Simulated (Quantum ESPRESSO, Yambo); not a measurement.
# Quasiparticle gap of Te2W (2H monolayer) in Yambo, part 3 of 3

How does a plane-wave GW calculation on Te2W (2H monolayer) run from the first input to the gap?

Quantum ESPRESSO 7.5 and Yambo 5.3.0; PBE and many-body steps on it, plane waves. Known limits of the many-body steps: not at the basis limit.

So far. Step 3 (Bands along the symmetry lines): The gap is 0.736 eV, as in the run before at this level. Step 4 (Empty states on the mesh, 6×6×1 mesh, 184 bands): On this mesh the gap is 0.736 eV.

## (6) Screening and self-energy, 6×6×1 mesh, 184 bands, screening to 74.8 eV

Now the one-shot GW correction: screening in the RPA, then the self-energy of the levels asked for.

This step: G0W0 on PBE with spin-orbit coupling, plane waves, norm-conserving pseudopotentials.

Contents of gw3.in:

```
HF_and_locXC
gw0
dyson
ppa
em1d
rim_cut
rim_w
RandQpts= 3000000
RandGvec= 100 RL
CUTGeo= "slab z"
RandGvecW= 9 RL
EXXRLvcs= 88 Ry
VXCRLvcs= 352 Ry
Chimod= "HARTREE"
% BndsRnXp
 1 | 184 |
%
NGsBlkXp= 5.5 Ry
% LongDrXp
 1 | 1 | 0 |
%
% GbndRnge
 1 | 184 |
%
DysSolver= "n"
ExtendOut
PPAPntXp= 27.21138 eV
% QPkrange
 7 | 7 | 59 | 66 |
 1 | 1 | 59 | 66 |
%
```

Command:

```
$ OMP_NUM_THREADS=1 mpirun -n 4 yambo -F gw3.in -J gw3 -C gw3 > gw3.log
```

Log:

```text
 Yambo, version 5.3.0

 [02] CORE Variables Setup
 =========================

  [... cell, symmetries and grids as in the set-up ...]

  [02.05] Energies & Occupations
  ==============================

  [X] === General ===
  [X] Electronic Temperature                        :  0.000000  0.000000 [eV K]
  [X] Bosonic    Temperature                        :  0.000000  0.000000 [eV K]
  [X] Finite Temperature mode                       : no
  [X] El. density                                   :  0.33169E+24 [cm-3]
  [X] Fermi Level                                   :  3.192392 [eV]

  [X] === Gaps and Widths ===
  [X] Conduction Band Min                           :  0.736454 [eV]
  [X] Valence Band Max                              :  0.000000 [eV]
  [X] Filled Bands                                  :   62
  [X] Empty Bands                                   :   63  184
  [X] Direct Gap                                    :  0.736454 [eV]
  [X] Direct Gap localized at k                     :   7
  [X] Indirect Gap                                  :  0.736454 [eV]
  [X] Indirect Gap between kpts                     :   7   7
  [X] Last valence band width                       :  1.018386 [eV]
  [X] 1st conduction band width                     :  1.641566 [eV]

 [03] Transferred momenta grid and indexing
 ==========================================

 IBZ Q-points                                      :   7
 BZ  Q-points                                      :   36

 K/Q-points units:
 rlu = crystal or reduced units; cc = cartesian coordinates; iku = interal k-units

 Q [1]          [rlu]:  0.000000  0.000000  0.000000
 Q [2]          [rlu]: -0.18143E-16  0.16667       0.0000
 Q [3]          [rlu]: -0.36286E-16  0.33333       0.0000
 Q [4]          [rlu]:  0.54429E-16 -0.50000       0.0000
 Q [5]          [rlu]:  0.166667  0.166667  0.000000
 Q [6]          [rlu]:  0.166667  0.333333  0.000000
 Q [7]          [rlu]:  0.333333  0.333333  0.000000

 [04] Coloumb potential Random Integration (RIM)
 ===============================================

 Performing RIM of v_slab

  [04.01] RIM initialization
  ==========================

  * Diagonal components only detected *

  8 x (sBL volume)        :  0.043699 [a.u.]
  sBZ random points       :  3000000
  Points outside the sBZ  :  24001124
  RL volume               :  0.196647 [a.u.]
  Integrated volume       :  0.196638 [a.u.]

  [04.02] RIM integrals
  =====================

  Gamma point sphere radius             :  0.042166 [a.u.]
  Points outside the sphere             :  2398760
  [Int_sBZ(q=0) 1/q^2]*(Vol_sBZ)^(-1/3) =:  7.597064
                                 should be <:  7.795600

  Summary of Coulomb integrals for non-metallic bands |Q|[au] RIM/Bare

  Q [1] 0.100000E-4 0.974532 * Q [2] 0.179581 1.053537
  Q [5] 0.311044 1.038070 * Q [3] 0.359163 1.031120
  Q [6] 0.475128 1.019383 * Q [4] 0.538744 1.015635
  Q [7] 0.622088 1.011488
  Non-periodic chartesian directions : none
  Optical renormalization            :  32.12534 [au]
  Polarizability dimension           : length

 [05] Coloumb potential CutOffslab
 =================================

 Cut directionsZ
 Slab Cutoff:Z
 Symmetry test passed : yes

 [06] Dipoles
 ============

  [06.01] Setup: observables and procedures
  =========================================

  [WARNING] [x,Vnl] slows the Dipoles computation. To neglect it rename the ns.kb_pp file

 [07] Dynamic Dielectric Matrix (PPA)
 ====================================

 [WR./gw3//ndb.pp]---------------------------------------------------------------
  Brillouin Zone Q/K grids (IBZ/BZ)                :    7   36    7   36
  RL vectors                                       :  21101 [WF]
  Coulomb cutoff potential                         : slab z
  Electronic Temperature                           :  0.000000 [K]
  Bosonic    Temperature                           :  0.000000 [K]
  PPA    diel. fun.  energies                      : Perdew, Burke & Ernzerhof(X)+Perdew, Burke & Ernzerhof(C)
  wavefunctions                                    : Perdew, Burke & Ernzerhof(X)+Perdew, Burke & Ernzerhof(C)
  Global Gauge                                     : length
  X matrix size                                    :   343
  X band range                                     :    1  184
  X e/h energy range                               : -1.000000 -1.000000 [eV]
  X Time ordering                                  : R
  X Hxc Kernel                                     : HARTREE
  X Drude frequency                                :  0.000000  0.000000
  X poles                                          :  100.0000 [o/o]
  RL vectors in the sum                            :  21101
  [r,Vnl] included                                 : yes
  Field direction                                  :  0.707107E-5  0.707107E-5   0.00000
  BZ energy Double Grid                            : no
  BZ energy DbGd points                            : 0
  BZ Q point size factor                           : -1.000000
  X Optical Averaged directions                    : none

 [08] Local Exchange-Correlation + Non-Local Fock
 ================================================

 [VXC] Plane waves :  140513
 [EXS] Plane waves :  17501

 QP @ state[ 1 ] K range:  1  1
 QP @ state[ 1 ] b range:   59   66
 QP @ state[ 2 ] K range:   7   7
 QP @ state[ 2 ] b range:   59   66

 [xc] Functional : Perdew, Burke & Ernzerhof(X)+Perdew, Burke & Ernzerhof(C)
 [xc] LIBXC used to calculate xc functional
  PP Number of Atomic Species                      :  2
  NLCC RL compoments                               :  140513
  PP Number of Atomic Species                      :  2
  NLCC RL compoments                               :  140513

 [xc] E_xc :  -48.51864 [Ha]
      E_xc :  -97.03728 [Ry]

  Local XC kind (lXC) : Perdew, Burke & Ernzerhof(X)+Perdew, Burke & Ernzerhof(C)
  Non-Local XC kind (nlXC) : Hartree-Fock

  Corrections @ K [1] :  [eV]
 <59|nlXC|59> = -16.21540 -0.80966E-17 <59|lXC|59> = -15.59136 -0.19246E-16
 <60|nlXC|60> = -16.21537  0.71348E-18 <60|lXC|60> = -15.59131 -0.93463E-17
 <61|nlXC|61> = -14.69784  0.54554E-18 <61|lXC|61> = -14.16965 -0.56645E-15
 <62|nlXC|62> = -14.69782 -0.52308E-17 <62|lXC|62> = -14.16964  0.000000
 <63|nlXC|63> = -10.91713 -0.13118E-17 <63|lXC|63> = -14.90255 -0.14751E-17
 <64|nlXC|64> = -10.91713  0.19789E-17 <64|lXC|64> = -14.90255 -0.64906E-16
 <65|nlXC|65> = -10.46174  0.10919E-17 <65|lXC|65> = -14.83337 -0.79288E-17
 <66|nlXC|66> = -10.46174 -0.20012E-17 <66|lXC|66> = -14.83336  0.59005E-17

  Corrections @ K [7] :  [eV]
 <59|nlXC|59> = -16.41796  0.30567E-17 <59|lXC|59> = -14.19312  0.000000
 <60|nlXC|60> = -16.23435  0.78190E-17 <60|lXC|60> = -14.07063 -0.18882E-15
 <61|nlXC|61> = -15.18054 -0.13203E-17 <61|lXC|61> = -14.86583  0.14161E-15
 <62|nlXC|62> = -14.02373 -0.10767E-16 <62|lXC|62> = -14.32277  0.70806E-16
 <63|nlXC|63> = -11.39089 -0.25533E-17 <63|lXC|63> = -15.50630  0.94408E-16
 <64|nlXC|64> = -11.58017 -0.27060E-17 <64|lXC|64> = -15.52166  0.18882E-15
 <65|nlXC|65> = -9.795673 -0.11056E-17 <65|lXC|65> = -14.09374 -0.70806E-16
 <66|nlXC|66> = -9.503147  0.12161E-17 <66|lXC|66> = -13.85396  0.000000

  [08.01] Hartree-Fock occupations report
  =======================================

  [Hartree-Fock] === General ===
  [Hartree-Fock] Electronic Temperature             :  0.000000  0.000000 [eV K]
  [Hartree-Fock] Bosonic    Temperature             :  0.000000  0.000000 [eV K]
  [Hartree-Fock] Finite Temperature mode            : no
  [Hartree-Fock] El. density                        :  0.33169E+24 [cm-3]
  [Hartree-Fock] Fermi Level                        :  3.192392 [eV]

  [Hartree-Fock] === Gaps and Widths ===
  [Hartree-Fock] Conduction Band Min                :  1.029630 [eV]
  [Hartree-Fock] Valence Band Max                   :  0.299041 [eV]
  [Hartree-Fock] Filled Bands                       :   62
  [Hartree-Fock] Empty Bands                        :   63  184
  [Hartree-Fock] Direct Gap                         :  1.741448 [eV]
  [Hartree-Fock] Direct Gap localized at k          :   5
  [Hartree-Fock] Indirect Gap                       :  0.730589 [eV]
  [Hartree-Fock] Indirect Gap between kpts          :   7   5
  [Hartree-Fock] Last valence band width            :  1.451513 [eV]
  [Hartree-Fock] 1st conduction band width          :  5.333811 [eV]

 [09] Dyson equation: Newton solver
 ==================================

  [09.01] RIM-W interpolation
  ===========================

  [WARNING] RIM-W works only for 2D semiconductors with slab cutoff
  Found compatible q grid: 2D
  q_min[ 1 ]:  0.16667      0.21503E-11   0.0000     [rlu]
   0.166667  0.083333  0.000000 [iku]
  q_min[ 2 ]:  0.18143E-16  0.16667       0.0000     [rlu]
   0.18143E-16  0.16667       0.0000     [iku]
  G-vectors :   9
  G-vectors loaded:   63
  Number of interpolated frequencies:  2

  Evaluating coefficients q = 0
  Evaluating coefficients q = 0

  [09.02] RIM-W integrals
  =======================

  8 x (sBL volume)        :  0.043699 [a.u.]
  sBZ random points       :  3000000
  Points outside the sBZ  :  24001124
  RL volume               :  0.196647 [a.u.]
  Integrated volume       :  0.196638 [a.u.]

  [09.03] RIM integrals
  =====================

  Comparison between head Wc = W - v averages: < Wc > [au] RIM-W/RIM

   < -Wc [Q = 1] > 0.441295E-1 0.968501E-4 * < -Wc [Q = 2] > 0.005429 0.005247
   < -Wc [Q = 3] > 0.968129E-3 0.949842E-3 * < -Wc [Q = 4] > 0.329739E-3 0.326366E-3
   < -Wc [Q = 5] > 0.001405 0.001372 * < -Wc [Q = 6] > 0.464400E-3 0.459302E-3
   < -Wc [Q = 7] > 0.222656E-3 0.221215E-3

  Comparison between head Wc = W - v averages: < Wc > [au] RIM-W/RIM

   < -Wc [G = 1,G`=0] > 0.441295E-1 0.968501E-4 * < -Wc [G = 2,G`=0] >-0.002467 0.000000
   < -Wc [G = 3,G`=0] >-0.002467 0.000000 * < -Wc [G = 4,G`=0] >-0.349547E-4  0.00000
   < -Wc [G = 5,G`=0] >-0.349547E-4  0.00000 * < -Wc [G = 6,G`=0] > 0.174954E-3  0.00000
   < -Wc [G = 7,G`=0] > 0.174954E-3  0.00000 * < -Wc [G = 8,G`=0] >-0.175309E-4  0.00000
   < -Wc [G = 9,G`=0] >-0.175309E-4  0.00000

 [10] G0W0 (W PPA)
 =================

 [  GW  ] Bands range     :    1  184
 [GW/PPA] G damping       :  0.100000 [eV]

 QP @ state[ 1 ] K range:  1  1
 QP @ state[ 1 ] b range:   59   66
 QP @ state[ 2 ] K range:   7   7
 QP @ state[ 2 ] b range:   59   66

  Sc/G bands                                       :    1  184
  Sc/G damping                                     :  0.100000 ev
  Sc bands terminator                              : no
  Sx RL components                                 :  17501

  QP @ state[ 1 ] K range                          :  1  1
  QP @ state[ 1 ] b range                          :   59   66
  QP @ state[ 2 ] K range                          :   7   7
  QP @ state[ 2 ] b range                          :   59   66
  GF energies kind                                 : Perdew, Burke & Ernzerhof(X)+Perdew, Burke & Ernzerhof(C)
  GF WF`s kind                                     : Perdew, Burke & Ernzerhof(X)+Perdew, Burke & Ernzerhof(C)
  Xs energies kind                                 : Perdew, Burke & Ernzerhof(X)+Perdew, Burke & Ernzerhof(C)
  Xs WF`s kind                                     : Perdew, Burke & Ernzerhof(X)+Perdew, Burke & Ernzerhof(C)

 [14] Game Over & Game summary
```

Hardware: 4 MPI ranks of Arm Neoverse V1, shared host.

Numbers from this step:

```yaml
g0w0_gap_on_the_points_computed: 1.423 eV
starting_gap_on_the_mesh: 0.7365 eV
k_of_the_valence_top: 0.3333, 0.3333, 0
k_of_the_conduction_bottom: 0.3333, 0.3333, 0
least_direct_g0w0_gap_on_the_computed_points: 1.423 eV
z_at_the_valence_top: 0.7231
z_at_the_conduction_bottom: 0.7156
```

The gap on the mesh goes from 0.74 eV to 1.42 eV, a correction of +0.69 eV.

Limits: finite bands, cutoff and mesh. v1 is the top filled band, c1 the lowest empty one. The levels before and after the correction (eV, zero at the valence-band top of each column):

|  | conduction bottom | valence top |
| --- | --- | --- |
| Kohn-Sham | 0.74 | 0.00 |
| G0W0 | 1.42 | 0.00 |

|  | level | energy (eV) |
| --- | --- | --- |
| Kohn-Sham | (0.333 0.333 0) v4 | -2.239 |
| Kohn-Sham | (0.333 0.333 0) v3 | -2.160 |
| Kohn-Sham | (0.333 0.333 0) v2 | -0.490 |
| Kohn-Sham | (0.333 0.333 0) v1 | 0.000 |
| Kohn-Sham | (0.333 0.333 0) c1 | 0.736 |
| Kohn-Sham | (0.333 0.333 0) c2 | 0.789 |
| Kohn-Sham | (0.333 0.333 0) c3 | 1.817 |
| Kohn-Sham | (0.333 0.333 0) c4 | 1.833 |
| G0W0 | (0.333 0.333 0) v4 | -2.596 |
| G0W0 | (0.333 0.333 0) v3 | -2.525 |
| G0W0 | (0.333 0.333 0) v2 | -0.452 |
| G0W0 | (0.333 0.333 0) v1 | 0.000 |
| G0W0 | (0.333 0.333 0) c1 | 1.423 |
| G0W0 | (0.333 0.333 0) c2 | 1.468 |
| G0W0 | (0.333 0.333 0) c3 | 2.390 |
| G0W0 | (0.333 0.333 0) c4 | 2.383 |

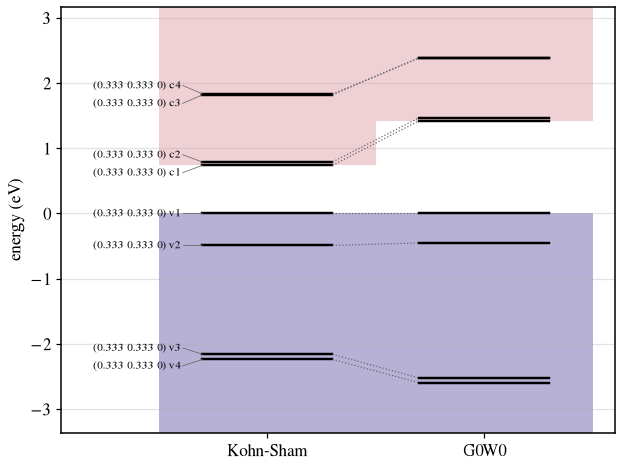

Levels before and after the correction. Shaded: valence and conduction bands.

## (7) Where the time went

Times are wall times on the hardware named with each run, good to a factor of about two.

| step | time | memory (GiB) |
| --- | --- | --- |
| ground state | 6.9 min | 2.5 |
| bands along the symmetry lines | 2.1 min | 1.4 |
| empty states on the mesh | 3.5 min | 2.6 |

## (8) Outcome

```
PBE gap              : 0.74 eV, direct
G0W0 gap on the mesh : 1.42 eV
GW settings          : 6×6×1 mesh, 184 bands, screening to 74.8 eV, Godby-Needs plasmon pole
known limits         : not at the basis limit
```

What this shows: G0W0 moves the gap on the mesh from 0.74 eV to 1.42 eV (+0.69 eV), with Z of 0.72 and 0.72 at the edges. Only 2 of the mesh's irreducible points were corrected, so a valley elsewhere could overtake. The dearest step here is «screening and self-energy». Bands and cutoff are finite, so the gap is not at the basis limit. The miss can reach some tenths of an eV and take either sign; the mesh is an error of its own. In the G0W0 run levels were corrected at 2 k points alone, so a gap called «on the mesh» is the least over those, and an edge elsewhere would be missed.

[Paths, hosts, dates, memory and timing lines, banners, echoed tables and standing remarks are left out of the program output.]

[Logs are printed without paths, hosts, clocks, repeated set-up lines and the standing remarks that a program may print on its own settings, such as how far it seeks lower states.]

[Runs of the session that timed out or met a known fault of the program may be left out.]

[Hosts, paths, dates, database ids (printed as entryN), source tags and the programs' standing remarks are cut or masked in the printed files.]
